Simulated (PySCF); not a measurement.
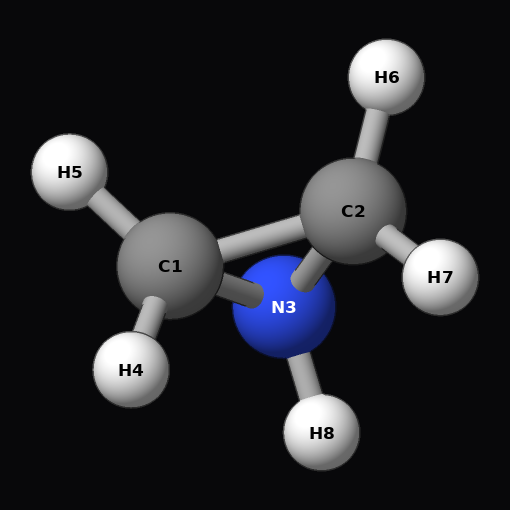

The questions are on isotropic NMR shieldings of the H atoms. The geometry was computed by an optimisation with PBE0-D3(BJ)/def2-TZVP. No frequency run is at hand to confirm it as a minimum. Properties computed with GIAO WP04/pcSseg-2 NMR shielding, non-relativistic, IEF-PCM chloroform (PySCF 2.14.0).

Give the isotropic NMR shieldings of the H atoms atom by atom.

```csv
atom,σ (ppm)
H4,30.16
H5,30.49
H6,30.49
H7,30.16
H8,32.05
```

Time and hardware: the WP04/pcSseg-2 NMR shielding run behind this (8 atoms in its input) needed 15 s of wall time on one thread of Arm Neoverse N1, with a peak memory of 0.74 GiB. The host was shared, so the time is rough.
